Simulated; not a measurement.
# States layer by layer in P/Ta(110)

The density of states of P/Ta(110), projected onto the atoms of each layer (PBE, 6 × 6 k-points in the plane). Symbols along the top name the layers, the dashed line is the Fermi level. The brightest or darkest 1 % of values share one colour.

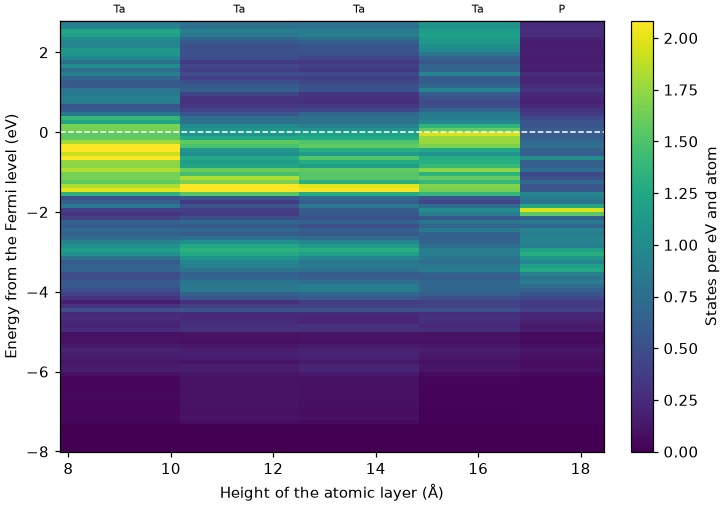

Within 1 eV of the Fermi level the Ta layer at 9.0 Å has the most states, 1.47 per eV and atom, and the P layer at 17.6 Å (one atom a cell, where full layers have four) the fewest, 0.53. There is one P atom to 31.0 Å² of surface. P sits on the upper face alone, in hollows; whether it would rather sit elsewhere isn't told here. The lower face is bare. Only some of the empty bands were computed, so the map stops below the last of them and may lack states near its top. Spin–orbit coupling is left out.

Cost of the run (relaxation of atoms and DOS, PBE, Ta16P, 17 atoms, k-mesh 6×6×1, cutoff 420 eV): 7.9 min of wall time on 4 threads of Arm Neoverse V1, shared host.
